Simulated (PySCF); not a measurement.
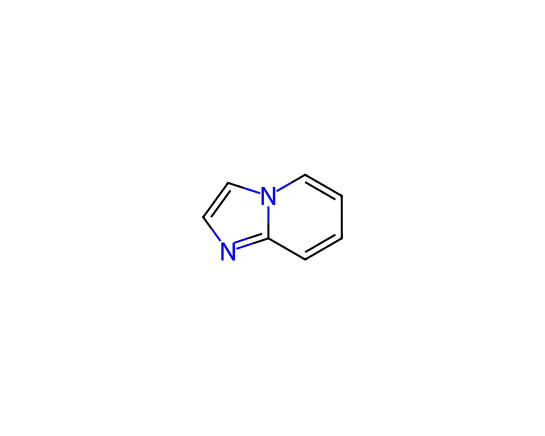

Write the SMILES.

c1ccn2ccnc2c1

What is the molecular formula?

C7H6N2.

An optimisation with PBE0-D3(BJ)/def2-TZVP gave a structure of which point group?

Cs.

The parts below concern this one geometry. Atoms keep their numbers from picture to picture. Computed geometry: PBE0-D3(BJ)/def2-TZVP optimisation. No frequency run is at hand to confirm it as a minimum.

## NMR shielding

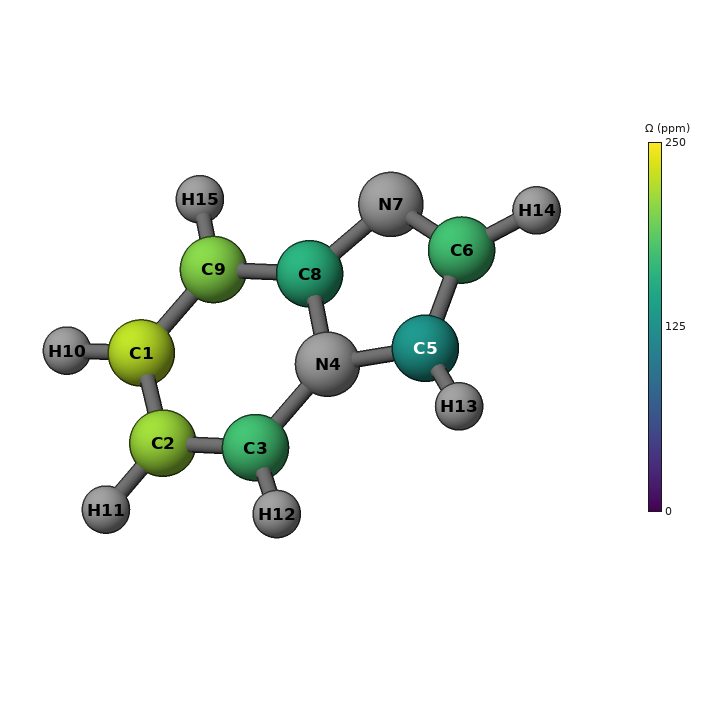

The C atoms are coloured by the span of their shielding tensor. No frequency run is at hand to confirm it as a minimum. Method: GIAO B97-2/pcSseg-2 NMR shielding, non-relativistic, gas phase (PySCF 2.14.0). Principal shieldings σ11 ≤ σ22 ≤ σ33, span Ω = σ33 − σ11, skew κ = 3(σiso − σ22)/Ω.

Give the shielding tensors of the C atoms.

```json
{"atom": "C1", "σ11": "−49.4", "σ22": "46.4", "σ33": "175.1", "σiso": "57.4", "Ω": "224.5", "κ": "0.15"}
{"atom": "C2", "σ11": "−37.9", "σ22": "65.6", "σ33": "175.2", "σiso": "67.7", "Ω": "213.1", "κ": "0.03"}
{"atom": "C3", "σ11": "−33.9", "σ22": "57.1", "σ33": "140.5", "σiso": "54.6", "Ω": "174.4", "κ": "−0.04"}
{"atom": "C5", "σ11": "−0.7", "σ22": "81.4", "σ33": "129.6", "σiso": "70.1", "Ω": "130.3", "κ": "−0.26"}
{"atom": "C6", "σ11": "−43.5", "σ22": "39.6", "σ33": "130.4", "σiso": "42.2", "Ω": "173.9", "κ": "0.04"}
{"atom": "C8", "σ11": "−44.4", "σ22": "28.3", "σ33": "115.6", "σiso": "33.2", "Ω": "160.0", "κ": "0.09"}
{"atom": "C9", "σ11": "−39.2", "σ22": "51.6", "σ33": "165.4", "σiso": "59.3", "Ω": "204.6", "κ": "0.11"}
```

Shieldings and span in ppm.

## Ring current

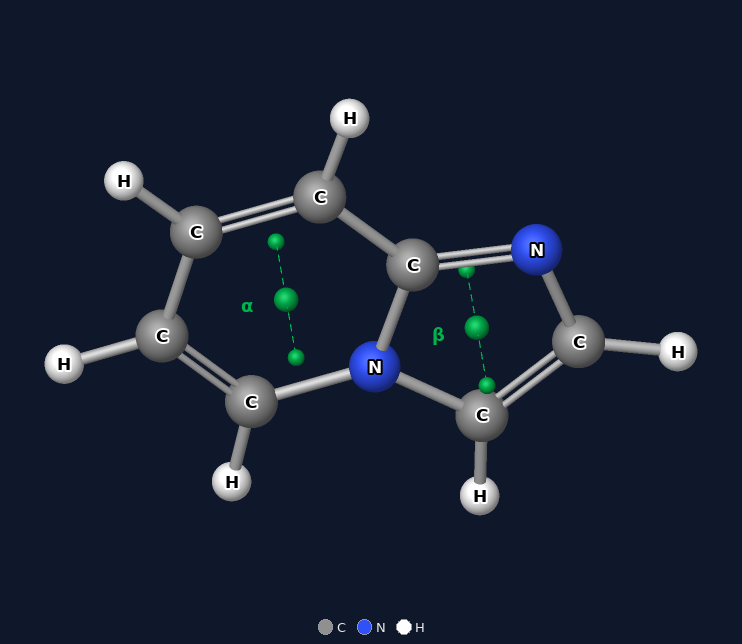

The small points mark where nucleus-independent chemical shifts (NICS) were computed: at the centre of each lettered ring and 1 Å above and below it. No frequency run is at hand to confirm it as a minimum. Properties computed with GIAO B97-2/pcSseg-2 NMR shielding, non-relativistic, gas phase (PySCF 2.14.0).

Give NICS(0), NICS(1) and the out-of-plane component NICS(1)zz for each ring (means of the two sides).

```csv
ring,members,NICS(0),NICS(1),NICS(1)zz
α,C5N,−6.8,−7.9,−22.0
β,C3N2,−15.1,−13.1,−38.1
```

Values in ppm.

What do the values say about the ring currents?

Ring α: diatropic, as in an aromatic ring. Ring β: diatropic, as in an aromatic ring. NICS is one index among several.

## Quadrupole coupling

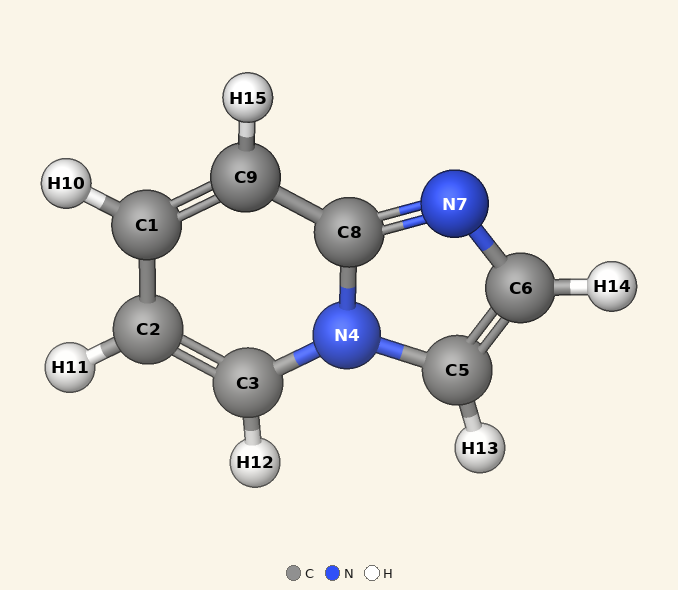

No frequency run is at hand to confirm it as a minimum. Electric field gradients from the ground-state density, PBE0/pcSseg-2 (PySCF 2.14.0), non-relativistic apart from any core potentials.

Give the largest field-gradient component, the quadrupole coupling constant and the asymmetry for 14N at N4 (Q = 20.44 mb), 14N at N7 (Q = 20.44 mb), 2H at H10 (Q = 2.86 mb), 2H at H11 (Q = 2.86 mb).

```
atom  V_zz (a.u.)  e²qQ/h (MHz)     η
  N4       −0.289         −1.39  0.29
  N7       −0.839         −4.03  0.09
 H10        0.297         0.199  0.07
 H11        0.299         0.201  0.08
```

Wall-clock times with 15 atoms in the input: B97-2/pcSseg-2 NMR shielding, 31 s; PBE0/pcSseg-2 NMR shielding, 41 s; PBE0-D3(BJ)/def2-TZVP geometry optimisation, 2.5 min. They ran on 2 threads of AMD EPYC 9R45. This isn't a like-for-like benchmark. The hosts were shared with other jobs, which can slow a run.
